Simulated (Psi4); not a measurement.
Single-point calculation, with input and output: ZnNH2

The run: single-point calculation of ZnNH2, multiplicity 2. Method and program: PBE/6-31G*, UKS (Psi4 1.11).

The geometry comes from this level: PBE0-D4/def2-TZVP.

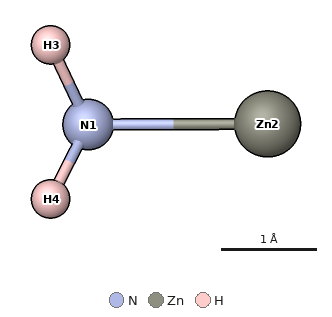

Fig. 1: The structure as given in the input (ball-and-stick view, seen on its broad side; atoms are numbered from 1 in the order of the input). Sticks mark near contacts.

## Input (calc.inp)
```
memory 1.6 GB

molecule system {
  0 2
  N     -0.54329626     0.36717379     0.17158713
  Zn     2.78299966    -0.31104892     1.29805288
  H     -1.59492885    -1.23966034     0.10884822
  H     -0.53989475     1.06920704    -1.61684967
  units au
  symmetry c1
}

set basis 6-31G*
set reference uks
set puream true
set scf_type pk
set dft_radial_points 75
set dft_spherical_points 302
set maxiter 150

energy("pbe")
```

Launched with:
```bash
psi4 -n 1 calc.inp calc.out
```

## The program's output
```
Psi4 1.11 release

   => Loading Basis Set <=

    Name: 6-31G*
    Role: ORBITAL
    Keyword: BASIS

         ---------------------------------------------------------
                                   SCF
                              UKS Reference
                        1 Threads,   1525 MiB Core
         ---------------------------------------------------------

  ==> Geometry <==

    Molecular point group: c1
    Full point group: C1

    Geometry (in Bohr), charge = 0, multiplicity = 2:

       Center              X                  Y                   Z               Mass
    ------------   -----------------  -----------------  -----------------  -----------------
         N           -2.646609860808     0.553736817370    -0.877425891672    14.003074004430
         ZN           0.679686059192    -0.124485892630     0.249039858328    63.929142010000
         H           -3.698242450808    -1.053097312630    -0.940164801672     1.007825032230
         H           -2.643208350808     1.255770067370    -2.665862691672     1.007825032230

  Running in c1 symmetry.

  Rotational constants: A =      9.74822  B =      0.34501  C =      0.33857 [cm^-1]
  Rotational constants: A = 292244.14991  B =  10343.17020  C =  10150.02709 [MHz]
  Nuclear repulsion =   79.281913282870164

  Charge       = 0
  Multiplicity = 2
  Electrons    = 39
  Nalpha       = 20
  Nbeta        = 19

  ==> Algorithm <==

  SCF Algorithm Type is PK.
  DIIS enabled.
  MOM disabled.
  Fractional occupation disabled.
  Guess Type is SAD.
  Energy threshold   = 1.00e-06
  Density threshold  = 1.00e-06
  Integral threshold = 1.00e-12

  ==> Primary Basis <==

  Basis Set: 6-31G*
    Blend: 6-31G*
    Number of shells: 22
    Number of basis functions: 52
    Number of Cartesian functions: 58
    Spherical Harmonics?: true
    Max angular momentum: 3

  ==> DFT Potential <==

   => LibXC <=

    Version 7.1.2

   => Composite Functional: PBE <=

    PBE GGA Exchange-Correlation Functional

    Deriv               =              1
    GGA                 =           TRUE
    Meta                =          FALSE

    Exchange Hybrid     =          FALSE
    MP2 Hybrid          =          FALSE

   => Exchange Functionals <=

    1.0000     XC_GGA_X_PBE

   => Correlation Functionals <=

    1.0000     XC_GGA_C_PBE

   => LibXC Density Thresholds  <==

    XC_GGA_C_PBE:  1.00E-12
    XC_GGA_X_PBE:  1.00E-15

   => Molecular Quadrature <=

    Radial Scheme          =       TREUTLER
    Pruning Scheme         =           NONE
    Nuclear Scheme         =       TREUTLER

    Blocking Scheme        =         OCTREE
    BS radius alpha        =              1
    Pruning alpha          =              1
    Radial Points          =             75
    Spherical Points       =            302
    Total Points           =          87361
    Total Blocks           =            720
    Max Points             =            256
    Max Functions          =             52
    Weights Tolerance      =       1.00E-15

  ==> Integral Setup <==

  Using in-core PK algorithm.
   Calculation information:
      Number of atoms:                   4
      Number of AO shells:              22
      Number of primitives:             66
      Number of atomic orbitals:        58
      Number of basis functions:        52

      Integral cutoff                 1.00e-12
      Number of threads:                 1

  Performing in-core PK
  Using 1900262 doubles for integral storage.
  We computed 31326 shell quartets total.
  Whereas there are 32131 unique shell quartets.

  ==> DiskJK: Disk-Based J/K Matrices <==

    J tasked:                  Yes
    K tasked:                   No
    wK tasked:                  No
    Memory [MiB]:             1035
    Schwarz Cutoff:          1E-12

  Cached 100.0% of DFT collocation blocks in 0.106 [GiB].

  Minimum eigenvalue in the overlap matrix is 3.2593280707E-02.
  Reciprocal condition number of the overlap matrix is 7.6167210230E-03.
    Using symmetric orthogonalization.

  ==> Pre-Iterations <==

  SCF Guess: Superposition of Atomic Densities via on-the-fly atomic UHF (no occupation information).

   -------------------------
    Irrep   Nso     Nmo
   -------------------------
     A         52      52
   -------------------------
    Total      52      52
   -------------------------

  ==> Iterations <==

                        Total Energy        Delta E     RMS |[F,P]|

   @UKS iter SAD: -1831.59203067977614   -1.83159e+03   0.00000e+00
   @UKS iter   1: -1832.39792176555466   -8.05891e-01   5.70088e-02 DIIS/ADIIS
   @UKS iter   2: -1788.73797655682438    4.36599e+01   1.20080e-01 ADIIS
   @UKS iter   3: -1833.36400989119988   -4.46260e+01   4.75993e-02 DIIS/ADIIS
   @UKS iter   4: -1834.39552809273391   -1.03152e+00   1.27173e-02 DIIS/ADIIS
   @UKS iter   5: -1834.50579924137264   -1.10271e-01   9.08150e-03 DIIS/ADIIS
   @UKS iter   6: -1834.62101532285169   -1.15216e-01   1.14195e-03 DIIS/ADIIS
   @UKS iter   7: -1834.62251512109401   -1.49980e-03   1.86831e-04 DIIS/ADIIS
   @UKS iter   8: -1834.62257534338164   -6.02223e-05   7.73220e-05 DIIS
   @UKS iter   9: -1834.62257930924216   -3.96586e-06   1.96046e-05 DIIS
   @UKS iter  10: -1834.62257969359871   -3.84357e-07   5.98976e-06 DIIS
   @UKS iter  11: -1834.62257975542934   -6.18306e-08   4.78800e-07 DIIS
  Energy and wave function converged.

  ==> Post-Iterations <==

   Electrons on quadrature grid:
      Nalpha   =   19.9999991965 ; deviation = -8.035e-07
      Nbeta    =   18.9999991422 ; deviation = -8.578e-07
      Ntotal   =   38.9999983387 ; deviation = -1.661e-06

   @Spin Contamination Metric:   2.411739934E-03
   @S^2 Expected:                7.500000000E-01
   @S^2 Observed:                7.524117399E-01
   @S   Expected:                5.000000000E-01
   @S   Observed:                5.000000000E-01

    Orbital Energies [Eh]
    ---------------------

    Alpha Occupied:

       1A   -345.658787     2A    -41.631729     3A    -36.705533
       4A    -36.704507     5A    -36.703925     6A    -13.969723
       7A     -4.564474     8A     -2.998288     9A     -2.997578
      10A     -2.996510    11A     -0.742956    12A     -0.411922
      13A     -0.375893    14A     -0.339344    15A     -0.334704
      16A     -0.334605    17A     -0.331105    18A     -0.289717
      19A     -0.208064    20A     -0.158493

    Alpha Virtual:

      21A     -0.038148    22A     -0.025931    23A      0.015769
      24A      0.102201    25A      0.124440    26A      0.153355
      27A      0.189064    28A      0.200884    29A      0.292578
      30A      0.696054    31A      0.710681    32A      0.757348
      33A      0.866182    34A      0.898602    35A      1.183336
      36A      1.547013    37A      1.559909    38A      1.604640
      39A      1.977286    40A      1.989157    41A      2.007905
      42A      2.063974    43A      2.067825    44A      2.249408
      45A      2.259082    46A      2.287221    47A      2.287262
      48A      2.299049    49A      2.358249    50A      2.442022
      51A      2.454816    52A      2.810176

    Beta Occupied:

       1A   -345.658193     2A    -41.630869     3A    -36.704117
       4A    -36.703774     5A    -36.703522     6A    -13.964614
       7A     -4.562229     8A     -2.995990     9A     -2.994755
      10A     -2.994265    11A     -0.732146    12A     -0.408213
      13A     -0.366327    14A     -0.335294    15A     -0.331314
      16A     -0.331201    17A     -0.327314    18A     -0.280071
      19A     -0.196279

    Beta Virtual:

      20A     -0.118976    21A     -0.019585    22A     -0.007742
      23A      0.028033    24A      0.128031    25A      0.129664
      26A      0.164823    27A      0.202156    28A      0.214324
      29A      0.313264    30A      0.698846    31A      0.724047
      32A      0.766229    33A      0.870375    34A      0.906480
      35A      1.195491    36A      1.556030    37A      1.574086
      38A      1.615732    39A      1.986030    40A      1.997918
      41A      2.018899    42A      2.084846    43A      2.088527
      44A      2.260480    45A      2.289166    46A      2.297389
      47A      2.297493    48A      2.312909    49A      2.366312
      50A      2.454408    51A      2.465965    52A      2.820291

    Final Occupation by Irrep:
              A
    DOCC [    19 ]
    SOCC [     1 ]
    NA   [    20 ]
    NB   [    19 ]

  @UKS Final Energy: -1834.62257975542934

   => Energetics <=

    Nuclear Repulsion Energy =             79.2819132828701640
    One-Electron Energy =               -2716.1009686897509710
    Two-Electron Energy =                 880.6633688808901752
    DFT Exchange-Correlation Energy =     -78.4668932294389805
    Empirical Dispersion Energy =           0.0000000000000000
    VV10 Nonlocal Energy =                  0.0000000000000000
    Total Energy =                      -1834.6225797554293422

  UHF NO Occupations:
  HONO-2 :   18  A 1.9998882
  HONO-1 :   19  A 1.9990869
  HONO-0 :   20  A 1.0000000
  LUNO+0 :   21  A 0.0009131
  LUNO+1 :   22  A 0.0001118
  LUNO+2 :   23  A 0.0000845
  LUNO+3 :   24  A 0.0000326

Computation Completed

Properties will be evaluated at   0.000000,   0.000000,   0.000000 [a0]

Properties computed using the SCF density matrix

 Multipole Moments:

 ------------------------------------------------------------------------------------
     Multipole            Electronic (a.u.)      Nuclear  (a.u.)        Total (a.u.)
 ------------------------------------------------------------------------------------

 L = 1.  Multiply by 2.5417464519 to convert [e a0] to [Debye]
 Dipole X            :          4.4765234           -4.4771381           -0.0006146
 Dipole Y            :         -0.6048470            0.3442537           -0.2605933
 Dipole Z            :          1.9277992           -2.2768130           -0.3490138
 Magnitude           :                                                    0.4355684

 ------------------------------------------------------------------------------------

	total time  =          4 seconds =       0.07 minutes

    Psi4 run time: 0:00:03.53
```

## Key numbers

- outcome: converged
- total energy: −1834.622580 hartree
- basis functions: 52
- ⟨S²⟩: 0.752
- dipole moment: 1.11 D
- hardware: 1 thread of Intel Xeon (Sapphire Rapids), 16 GiB of memory available, shared host
- wall time: 5.1 s
- peak memory: 0.34 GiB
